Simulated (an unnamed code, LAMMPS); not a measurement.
# Structural relaxation of amorphous Al2O3 at 2.87 g/cm^3 (90 atoms), part 4 of 4

Aim: bring amorphous Al2O3 at 2.87 g/cm^3 (90 atoms) to a nearby minimum of the energy and see what moves.

unnamed code; Kohn-Sham DFT, PBE, PAW (set soft_2), plane waves.

The cell: 36 Al and 54 O. The quench rate of 50 K/ps far exceeds what a furnace or splat quench reaches. The starting topology of bonds comes from the classical model. Only the Γ point is sampled in the main run, in a cell whose shortest periodic width is 10 Å.

So far. Step 4 (Relaxation): The relaxation changed the energy by -15.0 meV/atom, and atoms moved by 0.11 Å r.m.s., 0.34 Å at most. Step 7 (K-mesh 2×2×2): Forces differ from those of the single point at the relaxed geometry by 4.6 meV/Å r.m.s.; the energy by -1.9 meV/atom and the pressure by +0.042 GPa. It took 2.3 min and 9 cycles; the reference's time can't be set against it, since the two runs asked for unlike analyses.

## 8. Functional HSE06

HSE06 mixes in a quarter of exact exchange at short range, which counters self-interaction, at a higher cost.

This step: Kohn-Sham DFT, HSE06, PAW (set soft_2), plane waves (unnamed code).

input.yaml

```yaml
crystal:
  lattice:
    - [10.2057, 0.0, 0.0]
    - [0.0, 10.2057, 0.0]
    - [0.0, 0.0, 10.2057]
  atoms:
    [... the 90 atom lines of step 6 ...]
kpoints:
  mp_grid: { grid: [1, 1, 1] }
hamiltonian:
  xc: hse06
scf:
  occupations: { method: fermi_dirac, width: 0.025 }
output:
  forces: true
  stress: true
  populations: true
  dos:
    method: { smearing: { sigma: 0.08 } }
    de: 0.05
    projected: { site_lists: { Al: [Al], O: [O] } }
  eigenvalues: true
```

On the command line:

```console
$ dft run input.yaml --threads 4 --pin off --max-ram 8192MiB --backend cpu --events-out ev --progress --plain --runs-dir out
```

Numbers of over 12 decimals in the logs are rounded to 6 here.

The log of the run:

```text
Warning: output.stress: scf.convergence.dr2_threshold = 1e-7 eV (the SCF's general default) is looser than the 1.6e-9 eV advised for a printed stress (1e-10 eV for each atom of the cell: 90, of which 16 are counted). What an SCF threshold leaves in a stress goes as its square root, and in the free energy as the threshold itself, and one threshold admits the most on a small cell: [...]
Warning: output.stress: scf.exx.energy_threshold = 1e-6 eV is looser than the 1.6e-7 eV advised for a stress under a hybrid functional (1e-8 eV for each atom of the cell: 90, of which 16 are counted). Every SCF of the exchange loop can meet its threshold on dr2 while the loop round them stops early: [...]
exact exchange: scf.exx.singularity resolves to wigner_seitz, which cuts the screened interaction at the faces of the exchange supercell's Wigner-Seitz cell, so that each pair interacts once, at the shortest of its separations (the periodic images that this leaves out come, [...]
[...]
Crystal: 90 atoms, lattice volume = 1062.988 Å³
Basis set: ecut = 420 eV, 20719 PW (Γ), exchange–correlation on 144×144×144 points (8 copies of the dense FFT grid, shifted against one another)
Bands: 306, of which v1, the nominal top of the filled ones, is band 216 counted from 1 (215 counted from 0)
Symmetry: 1 space group operations
[...]
k-points: 1
[...]
SCF iter   1: F=—  HF=-50114.546826 eV  |F-HF|=—  |Δ(HF+E_count)|=         —  Δρ=2.25e-3  dr2=6.24e-2  ethr=1.77e-3  ⟨swp⟩=13.0  Hψ=1777  notcnv=0
[...]
SCF iter   4: F=-50114.572613 eV  HF=-50114.572561 eV  |F-HF|=5.23e-5  |Δ(HF+E_count)|=   3.12e-3  Δρ=2.68e-4  dr2=4.87e-4  ethr=4.94e-7  ⟨swp⟩=4.0  Hψ=725  notcnv=0  defer=7
SCF 1 stopped early in 4 iterations: F = -50114.572613 eV  dr2 = 4.87e-4
[...]
Exchange kernel: α = 0.2500, screened, ω = 0.2079 Å⁻¹, Wigner–Seitz truncation, v(0) = 915.5373 eV·Å³, q-mesh 1×1×1, nearest image of the exchange supercell L = 10.21 Å, pair-density grid 50×50×50, without the augmentation charges, whose exchange is taken in its separable form (sized by the pseudopotential files, [...]
Frozen-core exchange: fock
SCF iter   1: F=—  HF=-50123.411192 eV  |F-HF|=—  |Δ(HF+E_count)|=         —  Δρ=6.70e-3  dr2=3.87e-1  ethr=1.13e-6  ⟨swp⟩=19.0  Hψ=1776  notcnv=0
[...]
SCF iter   6: F=—  HF=-50123.416196 eV  |F-HF|=—  |Δ(HF+E_count)|=   1.81e-4  Δρ=9.38e-5  dr2=1.03e-4  ethr=1.15e-7  ⟨swp⟩=4.0  Hψ=699  notcnv=0
SCF iter   7: F=-50123.416174 eV  HF=-50123.416171 eV  |F-HF|=2.93e-6  |Δ(HF+E_count)|=   2.50e-5  Δρ=2.41e-5  dr2=3.04e-5  ethr=1.75e-8  ⟨swp⟩=4.0  Hψ=663  notcnv=0
SCF 2 stopped early in 7 iterations: F = -50123.416174 eV  dr2 = 3.04e-5
  Residual-converged pass: ⟨swp⟩=4.0  Hψ=818  notcnv=0  max |occ|·‖R‖ = 5.1e-6 eV (tolerance 6.7e-6 eV)  dr2=3.07e-5  dr2_onsite=7.24e-7  max |Δocc| = 0.0e0
[...]
hybrid outer 1: dexx = +1.624e-1 eV, tail = 1.59e-4 eV
[...]
Frozen-core exchange: fock
SCF iter   1: F=—  HF=-50123.414896 eV  |F-HF|=—  |Δ(HF+E_count)|=         —  Δρ=3.14e-5  dr2=7.01e-6  ethr=1.84e-7  ⟨swp⟩=20.0  Hψ=1018  notcnv=1
[...]
SCF iter   4: F=-50123.414898 eV  HF=-50123.414898 eV  |F-HF|=7.13e-10  |Δ(HF+E_count)|=   3.51e-8  Δρ=8.68e-7  dr2=4.63e-9  ethr=3.25e-11  ⟨swp⟩=6.0  Hψ=730  notcnv=0  defer=16
SCF 3 converged in 4 iterations: F = -50123.414898 eV  dr2 = 4.63e-9
[...]
hybrid outer 2: dexx = +1.222e-6 eV, tail = 3.24e-8 eV, Δε = 8.09e-4 eV (about 1.22e-5 eV left of the loop's levels), ΔF = 2.45e-3 eV/Å (tail 1.67e-4)
hybrid SCF converged: 2 outer / 11 inner (+4 warm-up), last move |dexx| = 1.22e-6 eV, tail = 3.24e-8 eV
Stability not checked: this state was not tested for a lower state beside it, because the functional holds exact exchange (a hybrid, or Hartree-Fock), whose exchange loop this test does not read (fock_operator; see scf.lower_state_search)
Free energy (F): -50123.414898 eV
Frozen-core exchange: fock
[...]
Internal energy: -50123.414898 eV  (E = F + TS)
E sigma→0 (E₀):  -50123.414898 eV
Fermi energy:    5.712001 eV
[...]
Σ components = -50123.414898   (vs F -50123.414898, Δ=0.00e0)
--- Forces (eV/Å), atoms counted from 1 ---
  atom   1  Al    -0.01802266     0.04153090    -0.02927762
  atom   2  Al    -0.06891076    -0.09441338    -0.05527883
  atom   3  Al     0.15643580     0.04144133     0.05957262
  atom   4  Al    -0.11162887     0.00991214    -0.07797773
[...]
atom  90  O     -0.18396873    -0.11606865    -0.03196023
  max |Σ_I F_I| component: 7.27e-5 eV/Å
--- Stress (GPa, compression-positive) ---
       -9.547228       1.175361       2.382616
        1.175385      -8.943390      -0.000850
        2.382624      -0.000859      -7.252258
  P = ⅓ Tr σ = -8.5810 GPa (-85.810 kbar)
--- Band table (eV) ---
[...]
--- Löwdin populations: 90 sites ---
  site symbol       q [e]
     0     Al      1.6067
     1     Al      1.5976
     2     Al      1.6000
[...]
89      O      6.8660
  spilling = 0.008786 (of n_electrons = 432.000000)
```

Run time: 3.4 min. Hardware: 4 threads of Arm Neoverse V1, shared host; peak memory 2.8 GiB; 13 min of CPU time.

The program notes that the exchange threshold is loose for the stress and the SCF threshold is loose for the stress.

Geometry and reference: those of the single point at the relaxed geometry.

Forces differ from those of the single point at the relaxed geometry by 89 meV/Å r.m.s.; the pressure by -5.3 GPa and the gap by +1.7 eV. It took 3.4 min and 15 cycles; the reference's time can't be set against it, since the two runs asked for unlike analyses.

Read from the output:

```yaml
free_energy: -50123.4149 eV
free_energy_per_atom: -556.9268 eV/atom
scf_cycles: 15
pressure: -8.581 GPa
r_m_s_force_component: 0.08911 eV/Å
longest_force: 0.3974 eV/Å
fermi_energy: 5.712 eV
spacing_of_highest_filled_and_lowest_empty_level: 5.129 eV
spilling_of_the_projection: 0.008786
```

Length of the force by element and coordination:

| element | coordination | atoms | mean length of the force (eV/Å) | spread | least | most |
| --- | --- | --- | --- | --- | --- | --- |
| Al | all | 36 | 0.0934 | 0.036 | 0.0358 | 0.172 |
| Al | 4 | 28 | 0.0973 | 0.0382 | 0.0397 | 0.172 |
| Al | 5 | 8 | 0.08 | 0.022 | 0.0358 | 0.110 |
| O | all | 54 | 0.162 | 0.0831 | 0.0315 | 0.397 |
| O | 2 | 10 | 0.220 | 0.103 | 0.0889 | 0.397 |
| O | 3 | 44 | 0.148 | 0.0717 | 0.0315 | 0.344 |

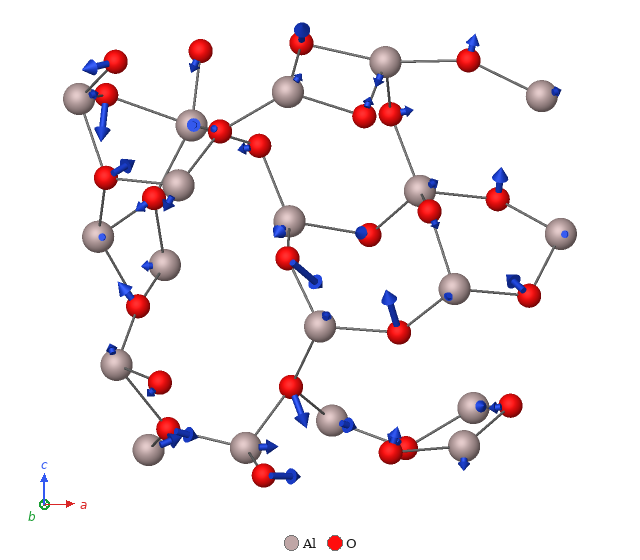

Forces as arrows; the longest in the cell is 0.397 eV/Å. Drawn is a slice 4 Å thick, seen along the normal of the ac plane.

Löwdin charges by element and coordination (they lack the spilled electrons, 0.042 e an atom on average):

| element | coordination | atoms | mean charge (e) | spread | least | most |
| --- | --- | --- | --- | --- | --- | --- |
| Al | all | 36 | 1.41 | 0.0206 | 1.36 | 1.45 |
| Al | 4 | 28 | 1.42 | 0.0171 | 1.38 | 1.45 |
| Al | 5 | 8 | 1.39 | 0.0141 | 1.36 | 1.41 |
| O | all | 54 | -0.869 | 0.0168 | -0.912 | -0.841 |
| O | 2 | 10 | -0.898 | 0.0114 | -0.912 | -0.874 |
| O | 3 | 44 | -0.863 | 0.0092 | -0.880 | -0.841 |

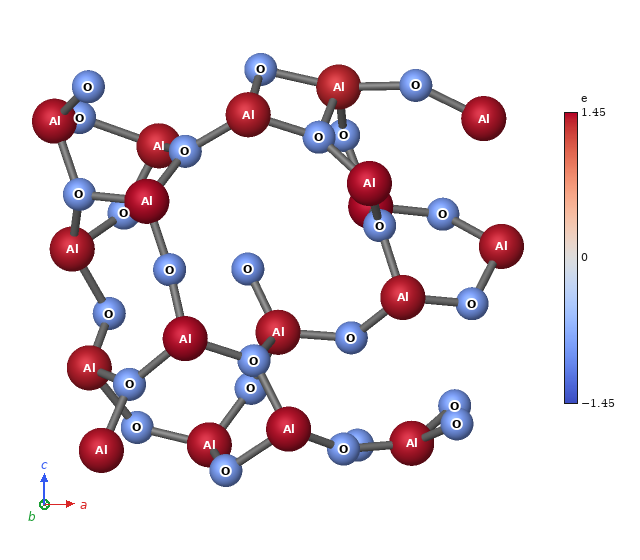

Atoms coloured by Löwdin charge. Drawn is a slice 4 Å thick, seen along the normal of the ac plane. Bonds to atoms that aren't drawn are left out.

Density of states as counts of states in windows of 1 eV (from the Fermi level), total and the larger projections:

| from (eV) | to (eV) | total | O p | Al p | Al s |
| --- | --- | --- | --- | --- | --- |
| -14 | -10 | 0.0 | 0.0 | 0.0 | 0.0 |
| -10 | -9 | 16.2 | 12.2 | 0.9 | 2.8 |
| -9 | -8 | 32.1 | 24.5 | 2.5 | 4.2 |
| -8 | -7 | 42.9 | 34.0 | 5.6 | 2.1 |
| -7 | -6 | 51.4 | 43.2 | 5.9 | 1.1 |
| -6 | -5 | 57.8 | 51.7 | 4.4 | 0.5 |
| -5 | -4 | 60.2 | 56.6 | 2.1 | 0.2 |
| -4 | -3 | 50.1 | 47.8 | 1.3 | 0.1 |
| -3 | -2 | 13.3 | 12.7 | 0.3 | 0.0 |
| -2 | 2 | 0.0 | 0.0 | 0.0 | 0.0 |
| 2 | 3 | 2.0 | 0.0 | 0.1 | 1.3 |
| 3 | 4 | 0.0 | 0.0 | 0.0 | 0.0 |
| 4 | 5 | 8.0 | 1.1 | 3.0 | 1.8 |

Between -23 and -14 eV lie 108 more states.

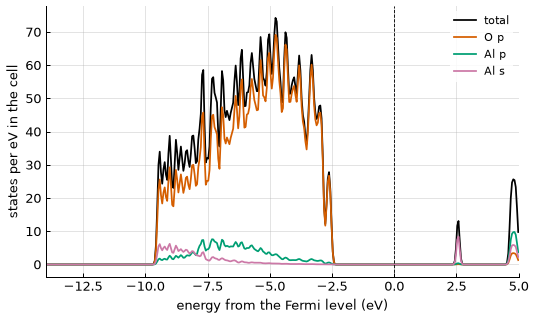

Total and projected density of states, with the broadening of the input.

The levels nearest the highest filled one (over half full), pooled over k-points and spins:

| level less the highest filled one (eV) | occupation |
| --- | --- |
| -0.362 | 2 |
| -0.358 | 2 |
| -0.295 | 2 |
| -0.133 | 2 |
| -0.0644 | 2 |
| 0 | 2 |
| 5.13 | 0 |
| 7.25 | 0 |
| 7.32 | 0 |
| 7.40 | 0 |
| 7.48 | 0 |
| 7.66 | 0 |

## 9. Functional r2SCAN (500 eV)

The meta-GGA r2SCAN uses the kinetic energy density as well as the density and its gradient. Besides, the cutoff goes from 420 to 500 eV.

This step: Kohn-Sham DFT, r2SCAN, PAW (set soft_2), plane waves (unnamed code).

input.yaml: that of step 8 with these lines changed.

```diff
@@ -10,3 +10,3 @@
 hamiltonian:
-  xc: hse06
+  xc: r2scan
 scf:
```

The log of the run:

```text
[...]
Crystal: 90 atoms, lattice volume = 1062.988 Å³
Basis set: ecut = 500 eV, 27081 PW (Γ), exchange–correlation on 300×300×300 points (64 copies of the dense FFT grid, shifted against one another)
Bands: 306, of which v1, the nominal top of the filled ones, is band 216 counted from 1 (215 counted from 0)
Symmetry: 1 space group operations
[...]
k-points: 1
[...]
SCF iter   1: F=—  HF=-50295.928125 eV  |F-HF|=—  |Δ(HF+E_count)|=         —  Δρ=7.66e-3  dr2=6.94e-1  dr2_τ=5.06e0  ethr=1.77e-3  ⟨swp⟩=6.0  Hψ=1368  notcnv=0  defer=35
[...]
SCF iter   8: F=—  HF=-50298.809861 eV  |F-HF|=—  |Δ(HF+E_count)|=   3.26e-7  Δρ=5.63e-6  dr2=4.17e-7  dr2_τ=2.34e-8  ethr=5.50e-10  ⟨swp⟩=2.0  Hψ=436  notcnv=0  defer=83
SCF iter   9: F=-50298.809861 eV  HF=-50298.809861 eV  |F-HF|=3.46e-9  |Δ(HF+E_count)|=   6.10e-8  Δρ=1.93e-6  dr2=3.88e-8  dr2_τ=3.27e-9  ethr=2.31e-11  ⟨swp⟩=14.0  Hψ=1871  notcnv=0
SCF 1 converged in 9 iterations: F = -50298.809861 eV  dr2 = 3.88e-8
[...]
SCF converged after 9 iterations
Free energy (F): -50298.809861 eV
[...]
Internal energy: -50298.809861 eV  (E = F + TS)
E sigma→0 (E₀):  -50298.809861 eV
Fermi energy:    6.033484 eV
[...]
Σ components = -50298.809861   (vs F -50298.809861, Δ=0.00e0)
--- Forces (eV/Å), atoms counted from 1 ---
  atom   1  Al     0.00265966     0.00549144    -0.00217632
  atom   2  Al    -0.04598478    -0.04858075    -0.04111308
  atom   3  Al     0.12597315     0.02070939     0.02517233
  atom   4  Al    -0.08668346     0.00567162    -0.04531094
[...]
atom  90  O     -0.14857072    -0.08804560    -0.03332042
  max |Σ_I F_I| component: 4.38e-4 eV/Å
--- Stress (GPa, compression-positive) ---
       -9.242918       1.255167       2.351843
        1.255172      -8.671556       0.087063
        2.351808       0.087059      -7.082306
  P = ⅓ Tr σ = -8.3323 GPa (-83.323 kbar)
--- Band table (eV) ---
[...]
--- Löwdin populations: 90 sites ---
  site symbol       q [e]
     0     Al      1.6077
     1     Al      1.5984
     2     Al      1.6009
[...]
89      O      6.8688
  spilling = 0.008681 (of n_electrons = 432.000000)
```

Wall time 38 s (4 threads); peak memory 2.5 GiB; 2.5 min of CPU time.

Geometry and reference: those of the single point at the relaxed geometry.

Forces differ from those of the single point at the relaxed geometry by 68 meV/Å r.m.s.; the pressure by -5.1 GPa and the gap by +0.65 eV. It took 38 s and 9 cycles; the reference's time can't be set against it, since the two runs asked for unlike analyses.

## 10. Functional PBEsol

PBEsol restores the gradient expansion of exchange for slowly varying densities and usually gives shorter bonds in solids than PBE.

This step: Kohn-Sham DFT, PBEsol, PAW (set soft_2), plane waves (unnamed code).

input.yaml: that of step 9 with these lines changed.

```diff
@@ -10,3 +10,3 @@
 hamiltonian:
-  xc: r2scan
+  xc: pbesol
 scf:
```

The log of the run:

```text
[...]
Crystal: 90 atoms, lattice volume = 1062.988 Å³
Basis set: ecut = 420 eV, 20719 PW (Γ), exchange–correlation on 144×144×144 points (8 copies of the dense FFT grid, shifted against one another)
Bands: 306, of which v1, the nominal top of the filled ones, is band 216 counted from 1 (215 counted from 0)
Symmetry: 1 space group operations
[...]
k-points: 1
[...]
SCF iter   1: F=—  HF=-49291.909465 eV  |F-HF|=—  |Δ(HF+E_count)|=         —  Δρ=1.27e-2  dr2=1.40e0  ethr=1.77e-3  ⟨swp⟩=6.0  Hψ=1361  notcnv=0  defer=37
[...]
SCF iter   9: F=—  HF=-49291.507961 eV  |F-HF|=—  |Δ(HF+E_count)|=   5.22e-7  Δρ=3.53e-6  dr2=1.17e-7  ethr=2.31e-11  ⟨swp⟩=14.0  Hψ=1867  notcnv=0
SCF iter  10: F=-49291.507961 eV  HF=-49291.507961 eV  |F-HF|=1.39e-8  |Δ(HF+E_count)|=   2.81e-8  Δρ=9.90e-7  dr2=1.38e-8  ethr=2.31e-11  ⟨swp⟩=5.0  Hψ=1028  notcnv=0
SCF 1 converged in 10 iterations: F = -49291.507961 eV  dr2 = 1.38e-8
[...]
SCF converged after 10 iterations
Free energy (F): -49291.507961 eV
[...]
Internal energy: -49291.507961 eV  (E = F + TS)
E sigma→0 (E₀):  -49291.507961 eV
Fermi energy:    5.934758 eV
[...]
Σ components = -49291.507961   (vs F -49291.507961, Δ=0.00e0)
--- Forces (eV/Å), atoms counted from 1 ---
  atom   1  Al    -0.00702266     0.00264692    -0.01283767
  atom   2  Al    -0.00431460    -0.00374032    -0.01022118
  atom   3  Al    -0.00254612    -0.00933681    -0.01372712
  atom   4  Al    -0.00223423    -0.03813256     0.00286869
[...]
atom  90  O     -0.07676843    -0.04614482    -0.02398093
  max |Σ_I F_I| component: 4.33e-5 eV/Å
--- Stress (GPa, compression-positive) ---
       -7.252481       1.181152       2.180448
        1.181174      -6.870501       0.149590
        2.180455       0.149582      -5.600041
  P = ⅓ Tr σ = -6.5743 GPa (-65.743 kbar)
--- Band table (eV) ---
[...]
--- Löwdin populations: 90 sites ---
  site symbol       q [e]
     0     Al      1.6850
     1     Al      1.6782
     2     Al      1.6831
[...]
89      O      6.8155
  spilling = 0.008571 (of n_electrons = 432.000000)
```

Run time: 16 s. Hardware: 4 threads; peak memory 1.2 GiB; 62 s of CPU time.

Geometry and reference: those of the single point at the relaxed geometry.

Forces differ from those of the single point at the relaxed geometry by 32 meV/Å r.m.s.; the pressure by -3.3 GPa and the gap by -0.11 eV.

## 11. Cost against change

Differences are against the single point at the relaxed geometry (Kohn-Sham DFT, PBE, PAW (set soft_2), plane waves), whose r.m.s. force component is 0.0059 eV/Å. Energies are set beside the reference only for runs with its functional, potentials and electron count. Times are for 4 threads of Arm Neoverse V1, shared host. The reference's time includes grids, which some other runs skip.

| run | Δ force, r.m.s. (meV/Å) | Δ energy (meV/atom) | Δ pressure (GPa) | Δ gap (eV) | cycles | time | host memory (GiB) |
| --- | --- | --- | --- | --- | --- | --- | --- |
| reference | - | - | - | - | 9 | 16 s | 1.2 |
| k-mesh 2×2×2 | 4.65 | -1.89 | 0.042 | 5.0e-4 | 9 | 2.3 min | 6.3 |
| functional HSE06 | 89.4 | - | -5.31 | 1.68 | 15 | 3.4 min | 2.8 |
| functional r2SCAN (500 eV) | 68.5 | - | -5.07 | 0.646 | 9 | 38 s | 2.5 |
| functional PBEsol | 31.5 | - | -3.31 | -0.106 | 10 | 16 s | 1.2 |

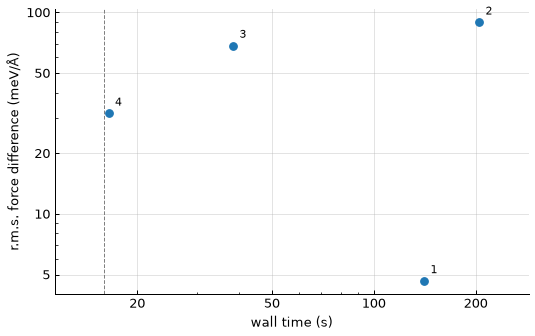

Force difference from the reference against wall time; the dashed line marks the reference's time. Points: 1 k-mesh 2×2×2; 2 functional HSE06; 3 functional r2SCAN (500 eV); 4 functional PBEsol.

## 12. Outcome

| Property | Result |
| --- | --- |
| energy change in the relaxation | -14.96 meV/atom |
| r.m.s. displacement | 0.11 Å |
| largest displacement | 0.337 Å |
| free energy per atom | -556.8284 eV/atom |
| pressure | -3.267 GPa |
| r.m.s. force component | 0.0059 eV/Å |
| gap (highest filled to lowest empty level) | 3.448 eV |
| wall time of the 7 DFT runs | 7.7 min |

What this shows: Relaxation lowers the energy by 15.0 meV/atom and moves atoms by 0.11 Å r.m.s.; the r.m.s. force component goes from 0.35 to 0.0059 eV/Å. By the final cutoffs 0 of 150 bonded pairs parted and 2 joined. First to last step the energy falls by 1.346 eV; the largest move, 0.34 Å, is that of O53. The O-Al bonds go from 1.817 Å (spread 0.087) to 1.830 Å (spread 0.070), and their number from 150 to 152. Counting bonds as in the table, 78 % of Al atoms have 4 and 81 % of O atoms have 3 bonded neighbours. 18 % of the oxygens bridge two formers (Al) and 0 % are non-bridging; 82 % join three. The highest filled and lowest empty levels differ by 3.45 eV (at Γ alone); a semilocal functional tends to put such gaps too low. In a disordered cell it changes from sample to sample, and tail or defect levels can set it.

Among the changes of functional, dispersion, potentials or spin set against this reference, functional HSE06 moves the forces most, by 89 meV/Å r.m.s. The gap changes by +1.68 eV with HSE06.

What to keep in mind: The starting topology of bonds comes from the classical model; in DFT 0 of its 150 bonded pairs passed out of the cutoffs and 2 came within them. The pressure of -3.3 GPa means that a free cell would contract at this level.

Calculation beside experiment:

| quantity | measured | this cell | difference | method of the measurement |
| --- | --- | --- | --- | --- |
| number of O about Al | 4.73 | 4.22 | -10.7 % | 27Al MAS NMR |

The cell differs from the measured neighbour counts by up to 10.7 %. The network comes from the model that made the cell; in DFT 0 of its 150 bonded pairs passed out of the cutoffs and 2 came within them. Our coordination numbers hang on a cutoff, and experiments count neighbours in their own ways.

[Logs are printed without paths, hosts, clocks, repeated set-up lines and the standing remarks that a program may print on its own settings, such as how far it seeks lower states.]

[Hosts, paths, dates, database ids (printed as entryN), source tags and the programs' standing remarks are cut or masked in the printed files.]
